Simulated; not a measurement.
## What a change does: geometry relaxation on Mg₃O₂

System: Mg₃O₂, multiplicity 3.
Method of run A: UKS PBE-D4/def2-SVP.

The geometry: PBE-D4/def2-SVP start. Text and figures count atoms from 1; the logs count them from 0 in places.

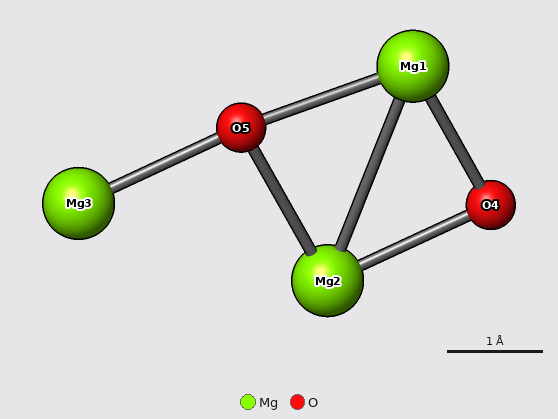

Figure 1. The starting structure (ball-and-stick view, seen at a tilt; atoms are numbered from 1 in the order of the input). Sticks mark near contacts.

Input file, run A:
```yaml
crystal:
  periodic: [false, false, false]
  atoms:
    - {symbol: Mg, position_ang: [-1.065705, 0.732976, 0.980565]}
    - {symbol: Mg, position_ang: [1.235636, 0.050238, 0.019742]}
    - {symbol: Mg, position_ang: [-0.158339, -1.520408, -1.946737]}
    - {symbol: O, position_ang: [0.693063, 1.156186, 1.458628]}
    - {symbol: O, position_ang: [-0.704664, -0.418991, -0.512208]}
basis:
  gaussian: {orbitals: def2-SVP}
magnetization: {spin_polarized: true, initial_magnetization: 2}
hamiltonian: {xc: pbe, dispersion: d4}
scf: {omitted_lower_state_checks: [starts]}
output: {orbitals: {seedname: orbitals}}
relax: {f_tol: 0.02, max_steps: 100}
```

Launched with:
```bash
dft run in.yaml --threads 4 --pin off --events-out ev --progress --plain --max-ram 3916MiB
```

Hardware: 4 threads of Arm Neoverse V2, 23 GiB of memory available, shared host.

Output, shortened to warnings, some set-up lines, iterations and results (run A):
```
[...]
mean field evaluation 1: about -20381.9221 eV, gradient 7.4e1 eV
mean field evaluation 2: about -19902.0571 eV, gradient 1.9e2 eV
mean field evaluation 4: about -20159.2380 eV, gradient 1.2e2 eV
mean field evaluation 8: about -20406.0171 eV, gradient 5.6e0 eV
mean field evaluation 16: about -20406.2602 eV, gradient 3.9e-2 eV
relax step   1: F+E_penalty+E_count = -20406.32660582 eV  Δ(F+E_penalty+E_count) = +0.000e0 eV  max|allowed force component| = 7.315e-1 eV/Å  Δτ_max = 0.0000 Å  (35 SCF …
mean field evaluation 32: about -20406.3766 eV, gradient 2.1e-5 eV
relax step   2: F+E_penalty+E_count = -20406.49883616 eV  Δ(F+E_penalty+E_count) = -1.722e-1 eV  max|allowed force component| = 6.785e-1 eV/Å  Δτ_max = 0.1567 Å  (37 SCF …
relax step   3: F+E_penalty+E_count = -20406.62942441 eV  Δ(F+E_penalty+E_count) = -1.306e-1 eV  max|allowed force component| = 3.977e-1 eV/Å  Δτ_max = 0.1997 Å  (37 SCF …
relax step   4: F+E_penalty+E_count = -20406.69328752 eV  Δ(F+E_penalty+E_count) = -6.386e-2 eV  max|allowed force component| = 1.964e-1 eV/Å  Δτ_max = 0.1680 Å  (38 SCF …
relax step   5: F+E_penalty+E_count = -20406.70270344 eV  Δ(F+E_penalty+E_count) = -9.416e-3 eV  max|allowed force component| = 3.147e-2 eV/Å  Δτ_max = 0.0786 Å  (33 SCF …
relax step   6: F+E_penalty+E_count = -20406.70293709 eV  Δ(F+E_penalty+E_count) = -2.336e-4 eV  max|allowed force component| = 1.253e-2 eV/Å  Δτ_max = 0.0109 Å  (32 SCF …
mean field evaluation 64: about -20406.5535 eV, gradient 1.4e-5 eV
mean field -20406.55349342 eV, -749.9270088244 hartree, gradient 1.4e-5 eV, S^2 2.007848; 0 other end points of the search recorded, 0 dependent functions left out
the calculation of the forces begins
reference -20406.55353975 eV, -749.9270105271 hartree; 27, 25 occupied and 55, 57 virtual orbitals, 823 factors
Total energy: -20406.70298342 eV, -749.9325024806 hartree
Atom 0 at    -1.090132     0.611935     0.825608 Å, force    -0.011265     0.002161     0.003204 eV/Å
Atom 1 at     1.459523     0.228503     0.239957 Å, force     0.012531    -0.000666    -0.001298 eV/Å
Atom 2 at    -0.698866    -1.590748    -2.016922 Å, force    -0.000393     0.001642     0.002058 eV/Å
Atom 3 at     0.538611     1.221539     1.548946 Å, force     0.000676     0.002636     0.003300 eV/Å
Atom 4 at    -0.209146    -0.471227    -0.597600 Å, force    -0.001549    -0.005773    -0.007264 eV/Å
Dipole moment:    -0.265261    -0.599976    -0.760742 e Å
Checks for a lower state left out: starts
```

Run B used a changed input.

The two runs side by side:

| quantity | run A | run B |
| --- | --- | --- |
| outcome | converged | converged |
| total energy (hartree) | −749.932502 | −749.860685 |
| HOMO (eV) | −3.65 | −3.43 |
| LUMO (eV) | −3.64 | −5.07 |
| dipole moment (D) | 4.82 | 3.32 |
| ⟨S²⟩ | 2.008 | 6.004 |
| largest force (eV/Å) | 0.013 | 0.019 |
| basis functions | 82 | 82 |
| wall time (shared host) | 8.5 s | 22 s |

What was changed in the input?

The change (lines with − go, lines with + come):
```diff
-magnetization: {spin_polarized: true, initial_magnetization: 2}
+magnetization: {spin_polarized: true, initial_magnetization: 4}
```

With the same method and basis, run B lies 45.1 kcal/mol higher. The HOMO goes from −3.65 to −3.43 eV. The LUMO goes from −3.64 to −5.07 eV. Where the LUMO lies below the HOMO, the two belong to different spins, or the levels aren't filled from the bottom. The dipole moment goes from 4.82 to 3.32 D. On the same kind of shared host run B took about 2.6 times as long.

Output, shortened to warnings, some set-up lines, iterations and results (run B):
```
[...]
mean field evaluation 1: about -20390.7146 eV, gradient 5.6e1 eV
mean field evaluation 2: about -20182.2242 eV, gradient 1.3e2 eV
mean field evaluation 4: about -20401.9880 eV, gradient 1.7e1 eV
mean field evaluation 8: about -20403.7261 eV, gradient 1.2e0 eV
mean field evaluation 16: about -20403.6750 eV, gradient 4.9e-4 eV
[... 10 lines ...]
relax step   8: F+E_penalty+E_count = -20404.74191583 eV  Δ(F+E_penalty+E_count) = -2.304e-2 eV  max|allowed force component| = 8.637e-2 eV/Å  Δτ_max = 0.0935 Å  (36 SCF …
relax step   9: F+E_penalty+E_count = -20404.74630344 eV  Δ(F+E_penalty+E_count) = -4.388e-3 eV  max|allowed force component| = 1.957e-1 eV/Å  Δτ_max = 0.1182 Å  (35 SCF …
relax step  10: F+E_penalty+E_count = -20404.74793977 eV  Δ(F+E_penalty+E_count) = -1.636e-3 eV  max|allowed force component| = 1.141e-1 eV/Å  Δτ_max = 0.0237 Å  (34 SCF …
mean field evaluation 128: about -20404.6667 eV, gradient 4.4e-1 eV
relax step  11: F+E_penalty+E_count = -20404.74869236 eV  Δ(F+E_penalty+E_count) = -7.526e-4 eV  max|allowed force component| = 1.452e-2 eV/Å  Δτ_max = 0.0099 Å  (32 SCF …
these checks for a lower state are left out or cut short: starts
823 factors; their error is unknown
mean field -20404.60902620 eV, -749.8555509720 hartree, gradient 2.1e-5 eV, S^2 6.003918; 0 other end points of the search recorded, 0 dependent functions left out
the calculation of the forces begins
reference -20404.60907409 eV, -749.8555527320 hartree; 28, 24 occupied and 54, 58 virtual orbitals, 823 factors
Total energy: -20404.74874025 eV, -749.8606853687 hartree
Atom 0 at    -1.288303     0.459260     0.988840 Å, force     0.003612     0.005632     0.000281 eV/Å
Atom 1 at     1.655147    -0.029198     0.324059 Å, force     0.003747     0.010416     0.005102 eV/Å
Atom 2 at    -0.659660    -1.203072    -2.043605 Å, force     0.000920    -0.000388     0.006782 eV/Å
Atom 3 at     0.462230     1.370637     1.042879 Å, force     0.001229    -0.008049     0.002350 eV/Å
Atom 4 at    -0.169422    -0.597627    -0.312183 Å, force    -0.009508    -0.007612    -0.014516 eV/Å
Dipole moment:    -0.186168    -0.430954    -0.507866 e Å
Checks for a lower state left out: starts
```
